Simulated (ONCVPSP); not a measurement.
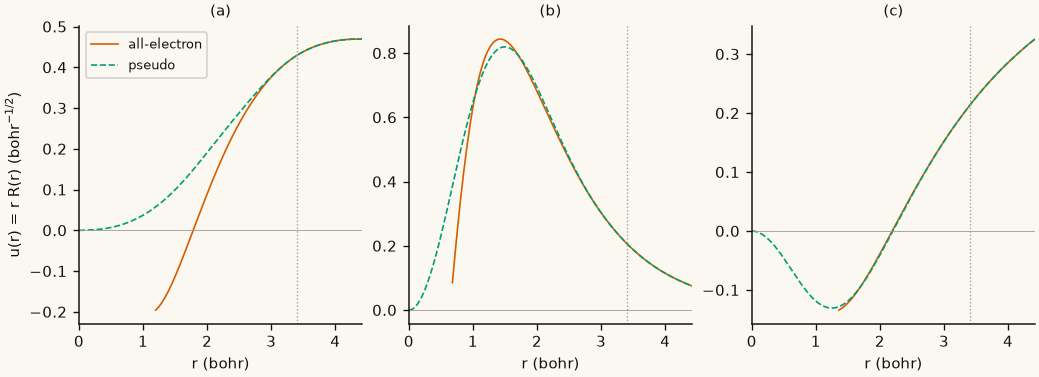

Pseudo-waves (dashed) against the all-electron radial functions (solid). Dotted lines mark the matching radii. The all-electron curves start outside the innermost oscillations, which aren't drawn.

ONCVPSP 4.0.1, PBEsol, scalar-relativistic. The levels are (a) -2.56 eV, (b) -16.71 eV, (c) -1.07 eV.

**Identify the atom and the shell in each panel.**

Rubidium (Rb), core [Ar] 3d10 4s2, valence 4p6 5s0.5 5p0.5 (neutral): (a) 5s, (b) 4p, (c) 5p.

**Are the pseudo-waves norm-conserving?**

Yes. The ONCV scheme keeps the all-electron norm inside the radius.

The potential isn't sound: its ghost test gives GHOST(-) flagged for s at -12.9 eV; no localised positive-energy state flagged.

Time and hardware: the ONCVPSP run behind this took 5 s on one thread (processor not recorded).
